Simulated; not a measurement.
# Run report: C$_{2}$H$_{8}$AlNOSi, molecular dynamics (part 1 of 5)

C$_{2}$H$_{8}$AlNOSi, computed with RKS PBE-D4/STO-3G.

It belongs to a series of runs on one base structure; here: dynamics from the highest image of the converged band. Figures and captions count atoms from 1; the log counts them from 0 in places.

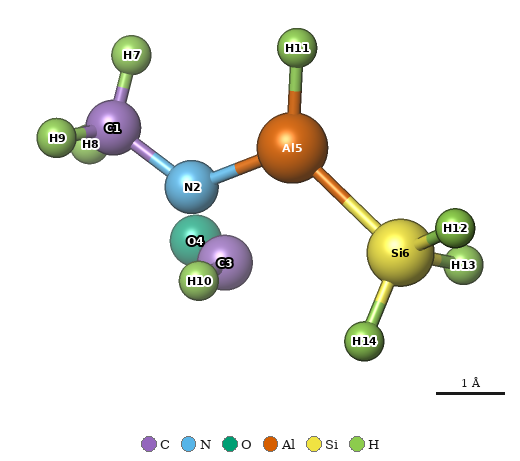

*The structure as given in the input (ball-and-stick view, seen at a tilt; atoms are numbered from 1 in the order of the input). Sticks mark near contacts.*

Bond lengths as drawn: Al–H 1.51 Å, Al–N 1.80 Å, Al–Si 2.29 Å, C–H 1.11 to 1.22 Å, C–N 1.50 Å, C–O 1.24 Å and H–Si 1.46 Å.

The input
```yaml
crystal:
  periodic: [false, false, false]
  atoms:
    - { symbol: C, position_ang: [-1.704347, 0.761072, -1.32143] }
    - { symbol: "N", position_ang: [-0.692669, 0.433192, -0.258462] }
    - { symbol: C, position_ang: [-1.313572, -0.638071, 1.064545] }
    - { symbol: O, position_ang: [-2.354431, -1.25185, 0.767544] }
    - { symbol: Al, position_ang: [0.999843, -0.064472, -0.606274] }
    - { symbol: Si, position_ang: [2.372419, -0.441424, 1.192799] }
    - { symbol: H, position_ang: [-1.402663, 0.380807, -2.322728] }
    - { symbol: H, position_ang: [-2.675144, 0.279745, -1.054047] }
    - { symbol: H, position_ang: [-1.865741, 1.859194, -1.405907] }
    - { symbol: H, position_ang: [-0.872596, 0.492495, 1.145603] }
    - { symbol: H, position_ang: [1.353856, -0.218243, -2.069501] }
    - { symbol: H, position_ang: [3.775976, -0.190282, 0.889947] }
    - { symbol: H, position_ang: [2.309104, -1.821161, 1.659608] }
    - { symbol: H, position_ang: [2.057069, 0.389999, 2.347103] }
basis:
  gaussian: { orbitals: STO-3G }
hamiltonian:
  xc: pbe
  dispersion: d4
md:
  timestep: 0.5
  n_steps: 177
  ensemble: nve
  temperature: 300.0
  initial_velocities: maxwell_boltzmann
  seed: 5339
```

Run as:
```bash
dft run input.yaml --threads 1 --pin off --max-ram 2048MiB --backend cpu --events-out ev --progress --plain --runs-dir out
```

What the program printed
```
Engine: dft, aarch64-unknown-linux-gnu
Functional definition: PBE
  parameter kappa = 0.804
  parameter beta = 0.06672455060314922
  exchange = pbe_x(kappa = kappa, mu = beta*pi^2/3)
  correlation = pbe_c(beta = beta)
646 factors; integrals over basis functions are off by at most 2.7e-5 eV
mean field evaluation 1: about -19950.4624 eV, gradient 3.3e1 eV
mean field evaluation 2: about -19934.2048 eV, gradient 8.1e1 eV
mean field evaluation 4: about -19953.2349 eV, gradient 1.4e1 eV
mean field evaluation 8: about -19953.6995 eV, gradient 4.5e-1 eV
mean field evaluation 16: about -19953.7003 eV, gradient 2.3e-5 eV
mean field -19953.70029780 eV, -733.2849608403 hartree, gradient 2.3e-5 eV, S^2 0.000000; 0 other end points of the search recorded, 0 dependent functions left out
the calculation of the forces begins
reference -19953.70032375 eV, -733.2849617940 hartree; 31, 31 occupied and 15, 15 virtual orbitals, 646 factors
md step     0: t =     0.00 fs  T =   300.0 K  F+E_penalty+E_count = -19954.01902560 eV  E_kin = 0.465336 eV  conserved = -19953.55368961 eV  (26 SCF iters)
these checks for a lower state are left out or cut short: starts, cluster_reference, orbital_swaps, neighbouring_geometries, increment
646 factors; integrals over basis functions are off by at most 2.7e-5 eV
mean field -19953.69029629 eV, -733.2845932917 hartree, gradient 2.6e-5 eV, S^2 0.000000; 0 other end points of the search recorded, 0 dependent functions left out
the calculation of the forces begins
reference -19953.69032228 eV, -733.2845942466 hartree; 31, 31 occupied and 15, 15 virtual orbitals, 646 factors
md step     1: t =     0.50 fs  T =   293.6 K  F+E_penalty+E_count = -19954.00890301 eV  E_kin = 0.455440 eV  conserved = -19953.55346287 eV  (30 SCF iters, 3 dispersion substeps)
[... from here on the SCF iterations and repeated set-up lines of each step are left out, up to the last step ...]
md step     2: t =     1.00 fs  T =   276.3 K  F+E_penalty+E_count = -19953.98165906 eV  E_kin = 0.428649 eV  conserved = -19953.55301018 eV  (30 SCF iters, 3 dispersion substeps)
md step     3: t =     1.50 fs  T =   252.5 K  F+E_penalty+E_count = -19953.94416756 eV  E_kin = 0.391684 eV  conserved = -19953.55248366 eV  (31 SCF iters, 3 dispersion substeps)
md step     4: t =     2.00 fs  T =   227.3 K  F+E_penalty+E_count = -19953.90459060 eV  E_kin = 0.352568 eV  conserved = -19953.55202277 eV  (31 SCF iters, 3 dispersion substeps)
md step     5: t =     2.50 fs  T =   205.3 K  F+E_penalty+E_count = -19953.87014190 eV  E_kin = 0.318412 eV  conserved = -19953.55172995 eV  (31 SCF iters, 3 dispersion substeps)
md step     6: t =     3.00 fs  T =   189.4 K  F+E_penalty+E_count = -19953.84544784 eV  E_kin = 0.293798 eV  conserved = -19953.55164946 eV  (31 SCF iters, 3 dispersion substeps)
md step     7: t =     3.50 fs  T =   180.5 K  F+E_penalty+E_count = -19953.83179193 eV  E_kin = 0.280018 eV  conserved = -19953.55177355 eV  (24 SCF iters, 3 dispersion substeps)
md step     8: t =     4.00 fs  T =   177.4 K  F+E_penalty+E_count = -19953.82724188 eV  E_kin = 0.275195 eV  conserved = -19953.55204701 eV  (31 SCF iters, 3 dispersion substeps)
md step     9: t =     4.50 fs  T =   177.4 K  F+E_penalty+E_count = -19953.82753160 eV  E_kin = 0.275149 eV  conserved = -19953.55238310 eV  (31 SCF iters, 3 dispersion substeps)
md step    10: t =     5.00 fs  T =   177.2 K  F+E_penalty+E_count = -19953.82747748 eV  E_kin = 0.274803 eV  conserved = -19953.55267434 eV  (31 SCF iters, 3 dispersion substeps)
md step    11: t =     5.50 fs  T =   174.0 K  F+E_penalty+E_count = -19953.82272243 eV  E_kin = 0.269917 eV  conserved = -19953.55280493 eV  (31 SCF iters, 3 dispersion substeps)
md step    12: t =     6.00 fs  T =   166.9 K  F+E_penalty+E_count = -19953.81152720 eV  E_kin = 0.258838 eV  conserved = -19953.55268954 eV  (31 SCF iters, 3 dispersion substeps)
md step    13: t =     6.50 fs  T =   157.1 K  F+E_penalty+E_count = -19953.79603401 eV  E_kin = 0.243709 eV  conserved = -19953.55232541 eV  (31 SCF iters, 3 dispersion substeps)
md step    14: t =     7.00 fs  T =   148.5 K  F+E_penalty+E_count = -19953.78218530 eV  E_kin = 0.230349 eV  conserved = -19953.55183612 eV  (31 SCF iters, 3 dispersion substeps)
md step    15: t =     7.50 fs  T =   145.9 K  F+E_penalty+E_count = -19953.77771887 eV  E_kin = 0.226274 eV  conserved = -19953.55144499 eV  (31 SCF iters, 3 dispersion substeps)
md step    16: t =     8.00 fs  T =   153.1 K  F+E_penalty+E_count = -19953.78877526 eV  E_kin = 0.237434 eV  conserved = -19953.55134168 eV  (31 SCF iters, 3 dispersion substeps)
md step    17: t =     8.50 fs  T =   171.2 K  F+E_penalty+E_count = -19953.81706635 eV  E_kin = 0.265523 eV  conserved = -19953.55154382 eV  (28 SCF iters, 3 dispersion substeps)
md step    18: t =     9.00 fs  T =   198.4 K  F+E_penalty+E_count = -19953.85963767 eV  E_kin = 0.307762 eV  conserved = -19953.55187580 eV  (31 SCF iters, 3 dispersion substeps)
md step    19: t =     9.50 fs  T =   231.7 K  F+E_penalty+E_count = -19953.91149395 eV  E_kin = 0.359397 eV  conserved = -19953.55209738 eV  (30 SCF iters, 3 dispersion substeps)
md step    20: t =    10.00 fs  T =   268.9 K  F+E_penalty+E_count = -19953.96923313 eV  E_kin = 0.417173 eV  conserved = -19953.55205993 eV  (30 SCF iters, 3 dispersion substeps)
md step    21: t =    10.50 fs  T =   310.5 K  F+E_penalty+E_count = -19954.03339862 eV  E_kin = 0.481630 eV  conserved = -19953.55176874 eV  (30 SCF iters, 3 dispersion substeps)
md step    22: t =    11.00 fs  T =   359.2 K  F+E_penalty+E_count = -19954.10854392 eV  E_kin = 0.557197 eV  conserved = -19953.55134703 eV  (30 SCF iters, 3 dispersion substeps)
md step    23: t =    11.50 fs  T =   419.4 K  F+E_penalty+E_count = -19954.20147159 eV  E_kin = 0.650512 eV  conserved = -19953.55095939 eV  (30 SCF iters, 3 dispersion substeps)
md step    24: t =    12.00 fs  T =   495.1 K  F+E_penalty+E_count = -19954.31875367 eV  E_kin = 0.767999 eV  conserved = -19953.55075503 eV  (30 SCF iters, 3 dispersion substeps)
md step    25: t =    12.50 fs  T =   589.0 K  F+E_penalty+E_count = -19954.46447245 eV  E_kin = 0.913639 eV  conserved = -19953.55083308 eV  (30 SCF iters, 3 dispersion substeps)
md step    26: t =    13.00 fs  T =   701.1 K  F+E_penalty+E_count = -19954.63871187 eV  E_kin = 1.087474 eV  conserved = -19953.55123772 eV  (30 SCF iters, 3 dispersion substeps)
md step    27: t =    13.50 fs  T =   828.4 K  F+E_penalty+E_count = -19954.83692386 eV  E_kin = 1.284962 eV  conserved = -19953.55196136 eV  (30 SCF iters, 3 dispersion substeps)
md step    28: t =    14.00 fs  T =   965.2 K  F+E_penalty+E_count = -19955.05011913 eV  E_kin = 1.497173 eV  conserved = -19953.55294611 eV  (30 SCF iters, 3 dispersion substeps)
md step    29: t =    14.50 fs  T =  1103.6 K  F+E_penalty+E_count = -19955.26582060 eV  E_kin = 1.711741 eV  conserved = -19953.55407923 eV  (30 SCF iters, 3 dispersion substeps)
md step    30: t =    15.00 fs  T =  1234.3 K  F+E_penalty+E_count = -19955.46976833 eV  E_kin = 1.914571 eV  conserved = -19953.55519760 eV  (30 SCF iters, 3 dispersion substeps)
md step    31: t =    15.50 fs  T =  1348.8 K  F+E_penalty+E_count = -19955.64830716 eV  E_kin = 2.092200 eV  conserved = -19953.55610754 eV  (30 SCF iters, 3 dispersion substeps)
md step    32: t =    16.00 fs  T =  1440.6 K  F+E_penalty+E_count = -19955.79114719 eV  E_kin = 2.234516 eV  conserved = -19953.55663160 eV  (30 SCF iters, 3 dispersion substeps)
md step    33: t =    16.50 fs  T =  1506.7 K  F+E_penalty+E_count = -19955.89376915 eV  E_kin = 2.337081 eV  conserved = -19953.55668832 eV  (30 SCF iters, 3 dispersion substeps)
md step    34: t =    17.00 fs  T =  1548.6 K  F+E_penalty+E_count = -19955.95836217 eV  E_kin = 2.402003 eV  conserved = -19953.55635953 eV  (30 SCF iters, 3 dispersion substeps)
md step    35: t =    17.50 fs  T =  1570.8 K  F+E_penalty+E_count = -19955.99232422 eV  E_kin = 2.436434 eV  conserved = -19953.55588984 eV  (30 SCF iters, 3 dispersion substeps)
md step    36: t =    18.00 fs  T =  1578.8 K  F+E_penalty+E_count = -19956.00443467 eV  E_kin = 2.448841 eV  conserved = -19953.55559412 eV  (27 SCF iters, 3 dispersion substeps)
md step    37: t =    18.50 fs  T =  1576.1 K  F+E_penalty+E_count = -19956.00039380 eV  E_kin = 2.444768 eV  conserved = -19953.55562593 eV  (30 SCF iters, 3 dispersion substeps)
md step    38: t =    19.00 fs  T =  1563.2 K  F+E_penalty+E_count = -19955.98058619 eV  E_kin = 2.424690 eV  conserved = -19953.55589650 eV  (29 SCF iters, 3 dispersion substeps)
md step    39: t =    19.50 fs  T =  1537.8 K  F+E_penalty+E_count = -19955.94146448 eV  E_kin = 2.385308 eV  conserved = -19953.55615606 eV  (29 SCF iters, 3 dispersion substeps)
md step    40: t =    20.00 fs  T =  1497.8 K  F+E_penalty+E_count = -19955.87943800 eV  E_kin = 2.323279 eV  conserved = -19953.55615871 eV  (29 SCF iters, 3 dispersion substeps)
md step    41: t =    20.50 fs  T =  1443.4 K  F+E_penalty+E_count = -19955.79469563 eV  E_kin = 2.238894 eV  conserved = -19953.55580179 eV  (29 SCF iters, 3 dispersion substeps)
md step    42: t =    21.00 fs  T =  1378.2 K  F+E_penalty+E_count = -19955.69294805 eV  E_kin = 2.137813 eV  conserved = -19953.55513507 eV  (29 SCF iters, 3 dispersion substeps)
md step    43: t =    21.50 fs  T =  1309.0 K  F+E_penalty+E_count = -19955.58477899 eV  E_kin = 2.030471 eV  conserved = -19953.55430847 eV  (29 SCF iters, 3 dispersion substeps)
md step    44: t =    22.00 fs  T =  1244.2 K  F+E_penalty+E_count = -19955.48338513 eV  E_kin = 1.929887 eV  conserved = -19953.55349831 eV  (29 SCF iters, 3 dispersion substeps)
md step    45: t =    22.50 fs  T =  1192.0 K  F+E_penalty+E_count = -19955.40175048 eV  E_kin = 1.848882 eV  conserved = -19953.55286854 eV  (28 SCF iters, 3 dispersion substeps)
md step    46: t =    23.00 fs  T =  1158.8 K  F+E_penalty+E_count = -19955.34995123 eV  E_kin = 1.797393 eV  conserved = -19953.55255863 eV  (28 SCF iters, 3 dispersion substeps)
md step    47: t =    23.50 fs  T =  1147.7 K  F+E_penalty+E_count = -19955.33290338 eV  E_kin = 1.780227 eV  conserved = -19953.55267643 eV  (29 SCF iters, 3 dispersion substeps)
md step    48: t =    24.00 fs  T =  1157.5 K  F+E_penalty+E_count = -19955.34871896 eV  E_kin = 1.795438 eV  conserved = -19953.55328050 eV  (28 SCF iters, 3 dispersion substeps)
md step    49: t =    24.50 fs  T =  1182.2 K  F+E_penalty+E_count = -19955.38804147 eV  E_kin = 1.833753 eV  conserved = -19953.55428883 eV  (28 SCF iters, 3 dispersion substeps)
md step    50: t =    25.00 fs  T =  1212.0 K  F+E_penalty+E_count = -19955.43542112 eV  E_kin = 1.880021 eV  conserved = -19953.55540003 eV  (28 SCF iters, 3 dispersion substeps)
md step    51: t =    25.50 fs  T =  1236.4 K  F+E_penalty+E_count = -19955.47387623 eV  E_kin = 1.917785 eV  conserved = -19953.55609074 eV  (28 SCF iters, 3 dispersion substeps)
md step    52: t =    26.00 fs  T =  1248.5 K  F+E_penalty+E_count = -19955.49243087 eV  E_kin = 1.936547 eV  conserved = -19953.55588355 eV  (28 SCF iters, 3 dispersion substeps)
md step    53: t =    26.50 fs  T =  1249.3 K  F+E_penalty+E_count = -19955.49271630 eV  E_kin = 1.937848 eV  conserved = -19953.55486874 eV  (28 SCF iters, 3 dispersion substeps)
md step    54: t =    27.00 fs  T =  1246.6 K  F+E_penalty+E_count = -19955.48758547 eV  E_kin = 1.933611 eV  conserved = -19953.55397459 eV  (27 SCF iters, 3 dispersion substeps)
md step    55: t =    27.50 fs  T =  1247.1 K  F+E_penalty+E_count = -19955.48865906 eV  E_kin = 1.934400 eV  conserved = -19953.55425955 eV  (28 SCF iters, 3 dispersion substeps)
md step    56: t =    28.00 fs  T =  1248.6 K  F+E_penalty+E_count = -19955.49243858 eV  E_kin = 1.936753 eV  conserved = -19953.55568544 eV  (29 SCF iters, 3 dispersion substeps)
md step    57: t =    28.50 fs  T =  1239.9 K  F+E_penalty+E_count = -19955.48033966 eV  E_kin = 1.923233 eV  conserved = -19953.55710650 eV  (29 SCF iters, 3 dispersion substeps)
md step    58: t =    29.00 fs  T =  1209.2 K  F+E_penalty+E_count = -19955.43314455 eV  E_kin = 1.875658 eV  conserved = -19953.55748685 eV  (29 SCF iters, 3 dispersion substeps)
md step    59: t =    29.50 fs  T =  1152.9 K  F+E_penalty+E_count = -19955.34489467 eV  E_kin = 1.788209 eV  conserved = -19953.55668539 eV  (30 SCF iters, 3 dispersion substeps)
md step    60: t =    30.00 fs  T =  1076.9 K  F+E_penalty+E_count = -19955.22566265 eV  E_kin = 1.670458 eV  conserved = -19953.55520497 eV  (29 SCF iters, 3 dispersion substeps)
md step    61: t =    30.50 fs  T =   994.0 K  F+E_penalty+E_count = -19955.09545473 eV  E_kin = 1.541820 eV  conserved = -19953.55363486 eV  (30 SCF iters, 3 dispersion substeps)
md step    62: t =    31.00 fs  T =   917.9 K  F+E_penalty+E_count = -19954.97614039 eV  E_kin = 1.423750 eV  conserved = -19953.55239055 eV  (30 SCF iters, 3 dispersion substeps)
md step    63: t =    31.50 fs  T =   859.9 K  F+E_penalty+E_count = -19954.88544015 eV  E_kin = 1.333778 eV  conserved = -19953.55166227 eV  (30 SCF iters, 3 dispersion substeps)
md step    64: t =    32.00 fs  T =   826.8 K  F+E_penalty+E_count = -19954.83391924 eV  E_kin = 1.282479 eV  conserved = -19953.55144057 eV  (31 SCF iters, 3 dispersion substeps)
md step    65: t =    32.50 fs  T =   820.7 K  F+E_penalty+E_count = -19954.82466674 eV  E_kin = 1.273055 eV  conserved = -19953.55161173 eV  (31 SCF iters, 3 dispersion substeps)
md step    66: t =    33.00 fs  T =   839.9 K  F+E_penalty+E_count = -19954.85485343 eV  E_kin = 1.302857 eV  conserved = -19953.55199649 eV  (30 SCF iters, 3 dispersion substeps)
md step    67: t =    33.50 fs  T =   880.6 K  F+E_penalty+E_count = -19954.91833030 eV  E_kin = 1.365897 eV  conserved = -19953.55243371 eV  (30 SCF iters, 3 dispersion substeps)
md step    68: t =    34.00 fs  T =   938.2 K  F+E_penalty+E_count = -19955.00809345 eV  E_kin = 1.455267 eV  conserved = -19953.55282641 eV  (30 SCF iters, 3 dispersion substeps)
md step    69: t =    34.50 fs  T =  1008.8 K  F+E_penalty+E_count = -19955.11785294 eV  E_kin = 1.564702 eV  conserved = -19953.55315125 eV  (30 SCF iters, 3 dispersion substeps)
md step    70: t =    35.00 fs  T =  1088.9 K  F+E_penalty+E_count = -19955.24251572 eV  E_kin = 1.689078 eV  conserved = -19953.55343726 eV  (30 SCF iters, 3 dispersion substeps)
md step    71: t =    35.50 fs  T =  1176.0 K  F+E_penalty+E_count = -19955.37782621 eV  E_kin = 1.824077 eV  conserved = -19953.55374940 eV  (30 SCF iters, 3 dispersion substeps)
md step    72: t =    36.00 fs  T =  1267.0 K  F+E_penalty+E_count = -19955.51945915 eV  E_kin = 1.965283 eV  conserved = -19953.55417580 eV  (30 SCF iters, 3 dispersion substeps)
md step    73: t =    36.50 fs  T =  1358.3 K  F+E_penalty+E_count = -19955.66172356 eV  E_kin = 2.106916 eV  conserved = -19953.55480757 eV  (30 SCF iters, 3 dispersion substeps)
md step    74: t =    37.00 fs  T =  1444.5 K  F+E_penalty+E_count = -19955.79617761 eV  E_kin = 2.240519 eV  conserved = -19953.55565847 eV  (27 SCF iters, 3 dispersion substeps)
md step    75: t =    37.50 fs  T =  1518.1 K  F+E_penalty+E_count = -19955.91129829 eV  E_kin = 2.354777 eV  conserved = -19953.55652105 eV  (29 SCF iters, 3 dispersion substeps)
md step    76: t =    38.00 fs  T =  1571.9 K  F+E_penalty+E_count = -19955.99517363 eV  E_kin = 2.438272 eV  conserved = -19953.55690115 eV  (29 SCF iters, 3 dispersion substeps)
md step    77: t =    38.50 fs  T =  1602.5 K  F+E_penalty+E_count = -19956.04200081 eV  E_kin = 2.485693 eV  conserved = -19953.55630748 eV  (28 SCF iters, 3 dispersion substeps)
md step    78: t =    39.00 fs  T =  1614.0 K  F+E_penalty+E_count = -19956.05838043 eV  E_kin = 2.503456 eV  conserved = -19953.55492458 eV  (29 SCF iters, 3 dispersion substeps)
md step    79: t =    39.50 fs  T =  1616.2 K  F+E_penalty+E_count = -19956.06077006 eV  E_kin = 2.506882 eV  conserved = -19953.55388835 eV  (29 SCF iters, 3 dispersion substeps)
md step    80: t =    40.00 fs  T =  1616.3 K  F+E_penalty+E_count = -19956.06128334 eV  E_kin = 2.507050 eV  conserved = -19953.55423325 eV  (29 SCF iters, 3 dispersion substeps)
md step    81: t =    40.50 fs  T =  1611.4 K  F+E_penalty+E_count = -19956.05512296 eV  E_kin = 2.499507 eV  conserved = -19953.55561549 eV  (28 SCF iters, 3 dispersion substeps)
md step    82: t =    41.00 fs  T =  1591.4 K  F+E_penalty+E_count = -19956.02514366 eV  E_kin = 2.468424 eV  conserved = -19953.55672013 eV  (29 SCF iters, 3 dispersion substeps)
md step    83: t =    41.50 fs  T =  1548.3 K  F+E_penalty+E_count = -19955.95831181 eV  E_kin = 2.401545 eV  conserved = -19953.55676656 eV  (29 SCF iters, 3 dispersion substeps)
md step    84: t =    42.00 fs  T =  1482.7 K  F+E_penalty+E_count = -19955.85579266 eV  E_kin = 2.299834 eV  conserved = -19953.55595871 eV  (30 SCF iters, 3 dispersion substeps)
md step    85: t =    42.50 fs  T =  1402.5 K  F+E_penalty+E_count = -19955.73031144 eV  E_kin = 2.175410 eV  conserved = -19953.55490177 eV  (30 SCF iters, 3 dispersion substeps)
md step    86: t =    43.00 fs  T =  1317.6 K  F+E_penalty+E_count = -19955.59786490 eV  E_kin = 2.043822 eV  conserved = -19953.55404250 eV  (30 SCF iters, 3 dispersion substeps)
md step    87: t =    43.50 fs  T =  1236.4 K  F+E_penalty+E_count = -19955.47141133 eV  E_kin = 1.917881 eV  conserved = -19953.55353022 eV  (29 SCF iters, 3 dispersion substeps)
md step    88: t =    44.00 fs  T =  1163.9 K  F+E_penalty+E_count = -19955.35868682 eV  E_kin = 1.805357 eV  conserved = -19953.55332996 eV  (30 SCF iters, 3 dispersion substeps)
md step    89: t =    44.50 fs  T =  1102.0 K  F+E_penalty+E_count = -19955.26270568 eV  E_kin = 1.709355 eV  conserved = -19953.55335033 eV  (30 SCF iters, 3 dispersion substeps)
md step    90: t =    45.00 fs  T =  1050.6 K  F+E_penalty+E_count = -19955.18316684 eV  E_kin = 1.629661 eV  conserved = -19953.55350572 eV  (30 SCF iters, 3 dispersion substeps)
md step    91: t =    45.50 fs  T =  1008.4 K  F+E_penalty+E_count = -19955.11787295 eV  E_kin = 1.564150 eV  conserved = -19953.55372318 eV  (30 SCF iters, 3 dispersion substeps)
md step    92: t =    46.00 fs  T =   973.5 K  F+E_penalty+E_count = -19955.06392107 eV  E_kin = 1.509973 eV  conserved = -19953.55394806 eV  (30 SCF iters, 3 dispersion substeps)
md step    93: t =    46.50 fs  T =   944.1 K  F+E_penalty+E_count = -19955.01852594 eV  E_kin = 1.464367 eV  conserved = -19953.55415942 eV  (27 SCF iters, 3 dispersion substeps)
md step    94: t =    47.00 fs  T =   918.6 K  F+E_penalty+E_count = -19954.97922479 eV  E_kin = 1.424810 eV  conserved = -19953.55441441 eV  (30 SCF iters, 3 dispersion substeps)
md step    95: t =    47.50 fs  T =   895.0 K  F+E_penalty+E_count = -19954.94308779 eV  E_kin = 1.388259 eV  conserved = -19953.55482867 eV  (30 SCF iters, 3 dispersion substeps)
md step    96: t =    48.00 fs  T =   870.2 K  F+E_penalty+E_count = -19954.90522216 eV  E_kin = 1.349757 eV  conserved = -19953.55546558 eV  (30 SCF iters, 3 dispersion substeps)
md step    97: t =    48.50 fs  T =   839.5 K  F+E_penalty+E_count = -19954.85828211 eV  E_kin = 1.302170 eV  conserved = -19953.55611254 eV  (29 SCF iters, 3 dispersion substeps)
md step    98: t =    49.00 fs  T =   799.4 K  F+E_penalty+E_count = -19954.79613716 eV  E_kin = 1.240037 eV  conserved = -19953.55609984 eV  (29 SCF iters, 3 dispersion substeps)
```

Cost: the PBE-D4/STO-3G dynamics run behind this (14 atoms in its input) took 10 min of wall time on one thread of Arm Neoverse V1, with a peak memory of 0.11 GiB. The host was shared, so the time is rough. The program was a development build.
